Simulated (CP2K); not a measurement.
# CHFGaN (SMILES N#[C][GaH][F]): PBE/TZV2P-MOLOPT-PBE-GTH (core potential)

What is the energy change on altering one bond length of CHFGaN at PBE/TZV2P-MOLOPT-PBE-GTH (core potential)? 

The results are computed with CP2K 2026.2.

**1. The structure to begin with**

The species is CHFGaN (5 atoms), meant as a singlet with charge 0. As SMILES, `N#[C][GaH][F]`. The coordinates come from a PBE0-D4/def2-TZVP relaxation.

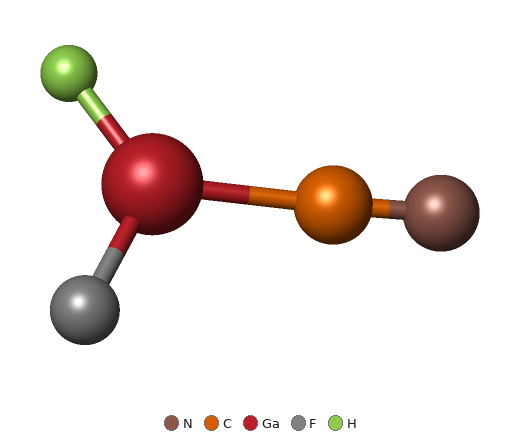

The structure, seen from a chosen angle (nitrogen brown, carbon orange, gallium red, fluorine grey, hydrogen green).

**2. A single-point energy at PBE/TZV2P-MOLOPT-PBE-GTH (core potential)**

molecule.xyz reads:

```xyz
5

N      1.214000    -1.657200     1.266000
C      0.641000    -0.864700     0.656300
Ga    -0.259700     0.519000    -0.345500
F     -1.724700    -0.053500    -1.092600
H      0.179200     1.982700    -0.525600
```

job.inp reads:

```
&GLOBAL
   PROJECT_NAME job
   RUN_TYPE ENERGY
   PRINT_LEVEL MEDIUM
&END GLOBAL

&FORCE_EVAL
   METHOD QS
   &DFT
      BASIS_SET_FILE_NAME BASIS_MOLOPT_UZH
      POTENTIAL_FILE_NAME POTENTIAL_UZH
      &QS
         METHOD GPW
         EPS_DEFAULT 1.0E-10
      &END QS
      &MGRID
         CUTOFF 400
         REL_CUTOFF 50
         NGRIDS 4
      &END MGRID
      &POISSON
         PERIODIC NONE
         POISSON_SOLVER MULTIPOLE
      &END POISSON
      &SCF
         SCF_GUESS ATOMIC
         EPS_SCF 1.0E-06
         MAX_SCF 80
         ADDED_MOS 10
         &DIAGONALIZATION
            ALGORITHM STANDARD
         &END DIAGONALIZATION
         &MIXING
            METHOD BROYDEN_MIXING
            ALPHA 0.3
            NBUFFER 8
         &END MIXING
      &END SCF
      &XC
         &XC_FUNCTIONAL PBE
         &END XC_FUNCTIONAL
      &END XC
      &PRINT
         &MOMENTS
            PERIODIC F
            REFERENCE COM
            MAX_MOMENT 1
         &END MOMENTS
         &MO ON
            ENERGIES T
            OCCUPATION_NUMBERS T
            NDIGITS 6
            &EACH
               QS_SCF 0
            &END EACH
            ADD_LAST NUMERIC
         &END MO
         &HIRSHFELD OFF
         &END HIRSHFELD
      &END PRINT
   &END DFT
   &SUBSYS
      &CELL
         ABC 9.9 10.6 9.4
         PERIODIC NONE
      &END CELL
      &TOPOLOGY
         COORD_FILE_NAME molecule.xyz
         COORD_FILE_FORMAT XYZ
         &CENTER_COORDINATES
         &END CENTER_COORDINATES
      &END TOPOLOGY
      &KIND N
         BASIS_SET TZV2P-MOLOPT-PBE-GTH-q5
         POTENTIAL GTH-PBE-q5
      &END KIND
      &KIND C
         BASIS_SET TZV2P-MOLOPT-PBE-GTH-q4
         POTENTIAL GTH-PBE-q4
      &END KIND
      &KIND Ga
         BASIS_SET TZV2P-MOLOPT-PBE-GTH-q13
         POTENTIAL GTH-PBE-q13
      &END KIND
      &KIND F
         BASIS_SET TZV2P-MOLOPT-PBE-GTH-q7
         POTENTIAL GTH-PBE-q7
      &END KIND
      &KIND H
         BASIS_SET TZV2P-MOLOPT-PBE-GTH-q1
         POTENTIAL GTH-PBE-q1
      &END KIND
   &END SUBSYS
&END FORCE_EVAL
```

Command:

```bash
$ OMP_NUM_THREADS=1 cp2k.psmp -i job.inp -o job.out
```

Standard output:

```text
CP2K| version string:                                       CP2K version 2026.2
[...]
 GLOBAL| Method name                                                        CP2K
[...]
 GLOBAL| Run type                                                         ENERGY
[...]
 DFT| Spin restricted Kohn-Sham (RKS) calculation                            RKS
 DFT| Multiplicity                                                             1
[...]
 DFT| Charge                                                                   0
[...]
 FUNCTIONAL| PBE:
 QS| Method:                                                                 GPW
[...]
 QS| Density cutoff [a.u.]:                                                200.0
[...]
 QS| Relative density cutoff [a.u.]:                                        25.0
[...]
                             - Atoms:                                          5
[...]
                             - Spherical basis functions:                    142
[...]
 Number of electrons:                                                         30
[...]
     1 NoMix/Diag. 0.30E+00    1.0     1.30130167      -114.6264795595 -1.15E+02
[...]
    22 Broy./Diag. 0.30E+00    1.2     0.00000060      -115.0286307075 -3.66E-06
  *** SCF run converged in    22 steps ***
[...]
  Overlap energy of the core charge distribution:               0.00000778278854
  Self energy of the core charge distribution:               -201.23269176153522
  Core Hamiltonian energy:                                     59.07157310139211
  Hartree energy:                                              46.48151208230988
  Exchange-correlation energy:                                -19.34903191245709
  Total energy:                                              -115.02863070750178
[...]
                     Mulliken Population Analysis
 #  Atom  Element  Kind  Atomic population                           Net charge
       1     N        1          5.565094                             -0.565094
       2     C        2          3.636079                              0.363921
       3     Ga       3         12.345259                              0.654741
       4     F        4          7.414254                             -0.414254
       5     H        5          1.039313                             -0.039313
 # Total charge                             30.000000                  0.000000
[...]
  Dipole moment [Debye]
    X=  0.1323707E+00 Y=  0.3135410E+01 Z= -0.9071987E+00  Total=      3.2666995
 ENERGY| Total FORCE_EVAL ( QS ) energy [hartree]           -115.028630707501776
[...]
```

It took 25 s on 1 thread of Arm Neoverse V2, shared host; peak memory 1.3 GiB.

**3. The distorted shape at the same level**

qs.inp reads:

```
&GLOBAL
  PROJECT qs
  RUN_TYPE ENERGY
  PRINT_LEVEL MEDIUM
&END GLOBAL

&FORCE_EVAL
  METHOD QS
  &DFT
    BASIS_SET_FILE_NAME BASIS_MOLOPT_UZH
    POTENTIAL_FILE_NAME POTENTIAL_UZH
    &QS
      METHOD GPW
      EPS_DEFAULT 1.0E-10
    &END QS
    ! plane-wave cutoff in Ry
    &MGRID
      CUTOFF 400
      REL_CUTOFF 50
      NGRIDS 4
    &END MGRID
    &POISSON
      PERIODIC NONE
      POISSON_SOLVER MULTIPOLE
    &END POISSON
    ! self-consistent field
    &SCF
      SCF_GUESS ATOMIC
      EPS_SCF 1.0E-06
      MAX_SCF 100
      ADDED_MOS 3
      &DIAGONALIZATION
        ALGORITHM STANDARD
      &END DIAGONALIZATION
      &MIXING
        METHOD BROYDEN_MIXING
        ALPHA 0.3
        NBUFFER 8
      &END MIXING
    &END SCF
    &XC
      &XC_FUNCTIONAL PBE
      &END XC_FUNCTIONAL
    &END XC
    &PRINT
      &MOMENTS
        PERIODIC F
        REFERENCE COM
        MAX_MOMENT 1
      &END MOMENTS
      &MO ON
        ENERGIES T
        OCCUPATION_NUMBERS T
        NDIGITS 6
        &EACH
          QS_SCF 0
        &END EACH
        ADD_LAST NUMERIC
      &END MO
      &HIRSHFELD OFF
      &END HIRSHFELD
    &END PRINT
  &END DFT
  ! structure
  &SUBSYS
    &CELL
      ABC 9.9 10.9 9.4
      PERIODIC NONE
    &END CELL
    &COORD
      N      1.148155    -1.876790     1.293019
      C      0.575155    -1.084290     0.683319
      Ga    -0.325545     0.299410    -0.318481
      F     -1.790545    -0.273090    -1.065581
      H      0.179200     1.982700    -0.525600
    &END COORD
    &TOPOLOGY
      &CENTER_COORDINATES
      &END CENTER_COORDINATES
    &END TOPOLOGY
    &KIND N
      BASIS_SET TZV2P-MOLOPT-PBE-GTH-q5
      POTENTIAL GTH-PBE-q5
    &END KIND
    &KIND C
      BASIS_SET TZV2P-MOLOPT-PBE-GTH-q4
      POTENTIAL GTH-PBE-q4
    &END KIND
    &KIND Ga
      BASIS_SET TZV2P-MOLOPT-PBE-GTH-q13
      POTENTIAL GTH-PBE-q13
    &END KIND
    &KIND F
      BASIS_SET TZV2P-MOLOPT-PBE-GTH-q7
      POTENTIAL GTH-PBE-q7
    &END KIND
    &KIND H
      BASIS_SET TZV2P-MOLOPT-PBE-GTH-q1
      POTENTIAL GTH-PBE-q1
    &END KIND
  &END SUBSYS
&END FORCE_EVAL
```

Command:

```bash
$ OMP_NUM_THREADS=1 cp2k.psmp -i qs.inp -o qs.out
```

Standard output:

```text
CP2K| version string:                                       CP2K version 2026.2
[...]
 GLOBAL| Method name                                                        CP2K
[...]
 GLOBAL| Run type                                                         ENERGY
[...]
 DFT| Spin restricted Kohn-Sham (RKS) calculation                            RKS
 DFT| Multiplicity                                                             1
[...]
 DFT| Charge                                                                   0
[...]
 FUNCTIONAL| PBE:
 QS| Method:                                                                 GPW
[...]
 QS| Density cutoff [a.u.]:                                                200.0
[...]
 QS| Relative density cutoff [a.u.]:                                        25.0
[...]
                             - Atoms:                                          5
[...]
                             - Spherical basis functions:                    142
[...]
 Number of electrons:                                                         30
[...]
     1 NoMix/Diag. 0.30E+00    1.0     1.29629348      -114.6168527172 -1.15E+02
[...]
    23 Broy./Diag. 0.30E+00    1.3     0.00000063      -115.0168151936  1.54E-06
  *** SCF run converged in    23 steps ***
[...]
  Overlap energy of the core charge distribution:               0.00000760579060
  Self energy of the core charge distribution:               -201.23269176153522
  Core Hamiltonian energy:                                     58.99252667928793
  Hartree energy:                                              46.53479734126984
  Exchange-correlation energy:                                -19.31145505840243
  Total energy:                                              -115.01681519358931
[...]
                     Mulliken Population Analysis
 #  Atom  Element  Kind  Atomic population                           Net charge
       1     N        1          5.559880                             -0.559880
       2     C        2          3.638184                              0.361816
       3     Ga       3         12.336444                              0.663556
       4     F        4          7.408619                             -0.408619
       5     H        5          1.056874                             -0.056874
 # Total charge                             30.000000                 -0.000000
[...]
  Dipole moment [Debye]
    X=  0.9184064E-01 Y=  0.2869503E+01 Z= -0.8510896E+00  Total=      2.9944673
 ENERGY| Total FORCE_EVAL ( QS ) energy [hartree]           -115.016815193589309
[...]
```

It took 29 s on 1 thread of Arm Neoverse V2, shared host; peak memory 1.4 GiB.

**4. What came out**

Level: PBE/TZV2P-MOLOPT-PBE-GTH (core potential).

| quantity | value |
| --- | --- |
| first shape: total energy | -115.02863 Eh |
| first shape: dipole moment | 3.27 D |
| first shape: HOMO energy | -8.53 eV |
| first shape: LUMO energy | -3.38 eV |
| first shape: HOMO–LUMO gap | 5.15 eV |
| distorted shape: total energy | -115.01682 Eh |
| distorted shape: dipole moment | 2.99 D |
| distorted shape: HOMO energy | -8.46 eV |
| distorted shape: LUMO energy | -3.40 eV |
| distorted shape: HOMO–LUMO gap | 5.06 eV |
| energy change with the Ga3–H5 bond stretched from 1.539 to 1.770 Å | 0.322 eV |

**Reading.** With the Ga3–H5 bond stretched from 1.539 to 1.770 Å the energy rises by 0.32 eV (7.4 kcal/mol). The first shape isn't relaxed at this level, so the change isn't measured from a minimum.
